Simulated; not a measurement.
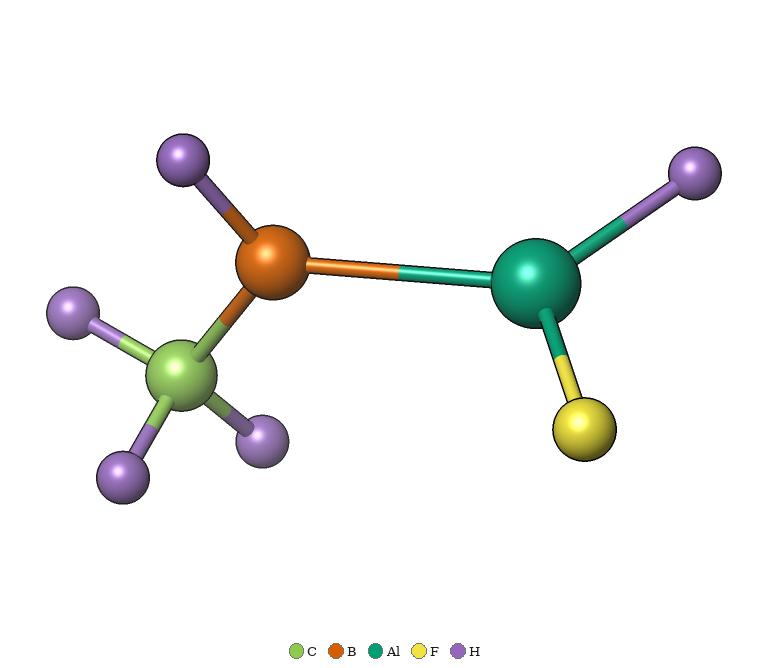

The geometry was computed by an optimisation with PBE0-D4/def2-TZVP. No frequency run is at hand to confirm it as a minimum. Properties computed with RKS PBE0-D4/def2-TZVPP.

Predict the main results.

The species is CH₅AlBF (`C[BH][AlH][F]`).
- HOMO energy (Kohn–Sham orbital): −7.29 eV
- LUMO energy (Kohn–Sham orbital): −2.02 eV
- HOMO–LUMO gap: 5.27 eV
- dispersion correction: −10.5 kJ/mol

The PBE0-D4/def2-TZVPP run behind this (9 atoms in its input) needed 2.5 s (wall time) on 2 threads of AMD EPYC 7R32. The host was shared, and the program was a development build.
